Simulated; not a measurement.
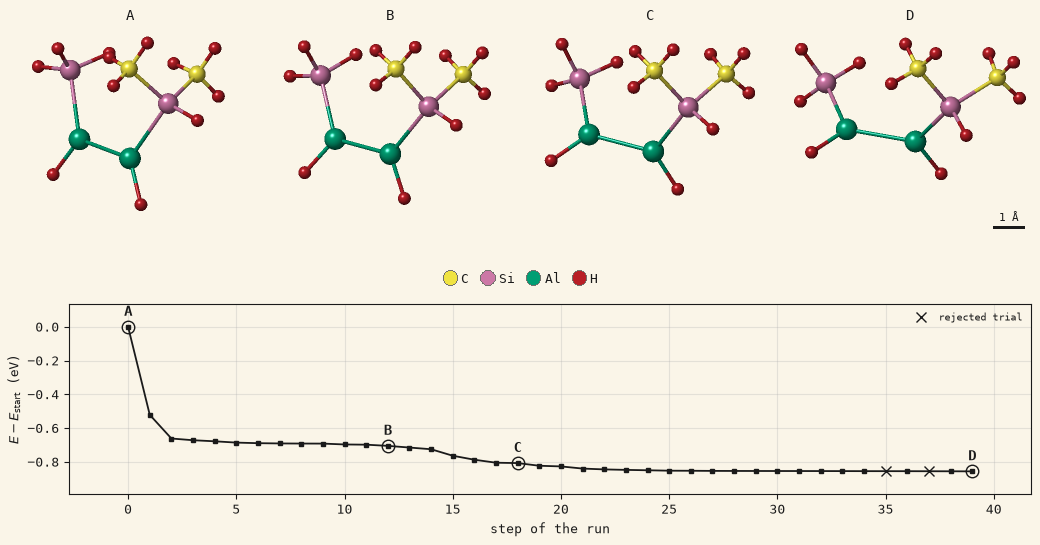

Frames of a relaxation of C2H12Al2Si2, marked on the history of the run. The picture is a ball-and-stick view, seen from a free direction.

The run prepares the start of a later molecular dynamics calculation, from a guessed geometry.

These are results of RKS BLYP/STO-3G, not measurements. Set-up: no spin polarisation; force threshold 0.02 eV/Å; at most 40 steps.

What happens along the run?

Answer. The relaxation stopped without meeting its thresholds, so the last structure isn't shown to be converged. It used up its limit of 40 steps. The energy falls by 0.856 eV in 37 accepted moves (39 points after the start). Largest force component: 3 eV/Å at the start, 0.03 eV/Å at the end. The line search rejected the trial steps at points 35, 37 of the run, counted from 0. The forces were under the threshold at step 28 (counted from 0), but the run went on from there. The atom that moves furthest after the best rigid fit is an H atom (2.19 Å). By element the largest moves are H 2.19 Å, Si 1.14 Å, C 0.96 Å, Al 0.86 Å. Near-neighbour distances that change, for instance: Al–H 1.620 → 1.526 Å, Al–Si 2.423 → 2.335 Å, Al–Al 2.425 → 2.363 Å, C–H 1.052 → 1.107 Å. Among the angles between lasting bonds that change: Si–Al–Al 117.2° → 125.3°, C–Si–Al 106.7° → 114.4°, Si–Al–H 121.4° → 114.3°. Among other motions, groups turn about Al–Al by about 90°, Al–Si by about 55°, Al–Si by about 55°. From step 0 to 12: an H atom moves most (0.75 Å), energy −0.705 eV. From step 12 to 18: an H atom moves most (1.16 Å), energy −0.102 eV. From step 18 to 39: H atoms move most (0.78 Å), energy −0.049 eV.

```csv
step,"E − E(0), eV","largest force component, eV/Å",note
0,0.0000,3.0442,
1,-0.5210,1.4988,
2,-0.6615,0.3147,
3,-0.6716,0.0938,
4,-0.6779,0.0725,
5,-0.6857,0.1035,
6,-0.6891,0.0767,
7,-0.6907,0.0356,
8,-0.6913,0.0375,
9,-0.6916,0.0248,
10,-0.6967,0.0290,
12,-0.7050,0.1505,
13,-0.7150,0.2676,
15,-0.7635,0.1344,
16,-0.7872,0.0826,
18,-0.8070,0.2211,
19,-0.8229,0.1844,
21,-0.8396,0.0332,
22,-0.8445,0.0862,
24,-0.8496,0.1039,
25,-0.8521,0.0512,
27,-0.8533,0.0266,
28,-0.8537,0.0032,
30,-0.8540,0.0214,
31,-0.8542,0.0248,
33,-0.8545,0.0398,
34,-0.8548,0.0487,
36,-0.8550,0.0422,
37,-0.8546,0.0858,rejected
39,-0.8560,0.0302,
```

Limits of the set-up: STO-3G is a minimal basis, so the numbers are rough.

The BLYP/STO-3G relaxation behind this (18 atoms in its input) lasted 3.2 min of wall time on one thread of Arm Neoverse V1, with a peak memory of 0.14 GiB. The command was `dft run input.yaml --threads 1 --pin off --max-ram 2048MiB --backend cpu --events-out ev --progress --plain --runs-dir out`. The host was shared, so the time is rough. The program was a development build.
